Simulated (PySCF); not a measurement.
## Run report: MnN$_{2}$H$_{4}$, EPR calculation

- system: MnN$_{2}$H$_{4}$ (Mn(NH2)2), multiplicity 6
- method: UKS B3LYP, IGLO-III on N, def2-TZVP-core on Mn, pcH-1 on H, non-relativistic, mean-field spin-orbit, GIAO (PySCF 2.14.0)

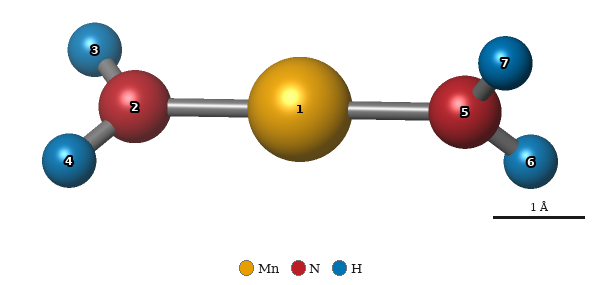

*The structure as given in the input (ball-and-stick view, seen at a tilt; atoms are numbered from 1 in the order of the input). Sticks mark near contacts.*

### Summary

- outcome: converged
- total energy: −1263.047238 hartree
- ⟨S²⟩: 8.763
- isotropic g: 2.0025
- hardware: 1 CPU thread, shared host
- wall time: 84 s
- peak memory: 0.72 GiB

### Remarks

DFT tends to underestimate g shifts of metal centres.

### Input
```
{"job": {"kind": "epr", "xc": "B3LYP"}, "charge": 0, "multiplicity": 6}
Mn     0.014655    -0.017346    -0.009861
N      0.014686    -0.051919     1.870647
H     -0.788954     0.085065     2.477404
H      0.822052    -0.192596     2.471632
N      0.015504     0.016650    -1.890351
H     -0.127921    -0.777022    -2.508734
H      0.141827     0.835159    -2.479288
```

The first line tells a small driver script what to run in PySCF; the rest is the geometry in Å.

Launch command:
```bash
OMP_NUM_THREADS=1 python <driver script> task.json out
```

### The program's output
```
starts in def2-SVP, energy above the lowest (Eh): 0.00000 0.00000 0.00000 0.00000 0.00000
UKS, coarse grid
  cycle   1  E = -1260.30779105  |g| = 5.26e+00
  cycle   2  E = -1248.32637091  |g| = 5.86e+00
  cycle   3  E = -1246.72983992  |g| = 7.24e+00
  cycle   4  E = -1253.17547956  |g| = 5.55e+00
  cycle   5  E = -1255.40102396  |g| = 4.78e+00
  cycle   6  E = -1256.82903221  |g| = 4.07e+00
  cycle   7  E = -1262.48006501  |g| = 1.24e+00
  cycle   8  E = -1262.77489868  |g| = 7.45e-01
  cycle   9  E = -1263.01582706  |g| = 2.65e-01
  cycle  10  E = -1263.04038369  |g| = 1.18e-01
  cycle  11  E = -1263.04443467  |g| = 7.11e-02
  cycle  12  E = -1263.04703262  |g| = 9.59e-03
  cycle  13  E = -1263.04722754  |g| = 4.34e-03
  cycle  14  E = -1263.04724326  |g| = 1.48e-03
  cycle  15  E = -1263.04724576  |g| = 8.00e-04
UKS, final grid
  cycle   1  E = -1263.04723719  |g| = 1.83e-03
  cycle   2  E = -1263.04723293  |g| = 4.32e-03
  cycle   3  E = -1263.04723821  |g| = 1.99e-04
  cycle   4  E = -1263.04723822  |g| = 6.88e-05
  cycle   5  E = -1263.04723823  |g| = 2.35e-05
E = -1263.04723823 Eh   <S^2> = 8.7629 (exact 8.7500)
g shifts (ppm)      1          2          3
  rmc          -633       -633       -633
  gc             55         54         54
  oz_so         214       1057       1063
  total        -364        478        485
hyperfine (MHz)  atom isotope    a_iso     a_fc   dipolar eigenvalues
    0  55Mn     243.44     245.48    -11.74      5.87      5.87
    1   14N      -3.90      -3.91     -1.27     -0.06      1.33
    2    1H       3.39       3.38     -4.19     -3.77      7.96
    3    1H       3.42       3.41     -4.19     -3.77      7.97
    4   14N      -3.90      -3.91     -1.27     -0.06      1.33
    5    1H       3.42       3.41     -4.19     -3.77      7.96
    6    1H       3.39       3.39     -4.19     -3.77      7.97
zero-field splitting (cm-1)  D = 0.3718  E = 0.0000  (spin-spin 0.1854, spin-orbit 0.1864)
```

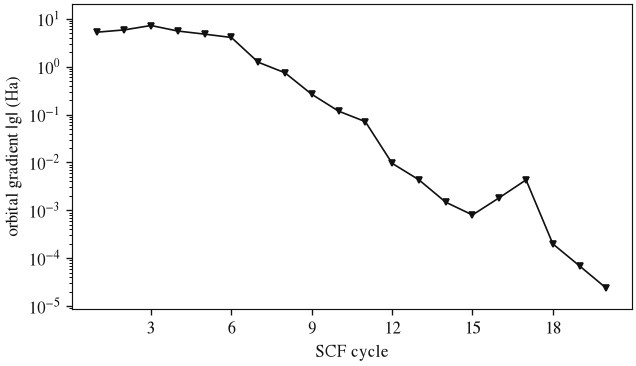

*Convergence of the self-consistent field: orbital gradient |g| against the SCF cycle.*

All cycles printed in the log are drawn one after another.

Hardware used: one thread of Arm Neoverse V1. The machine was shared with other jobs.
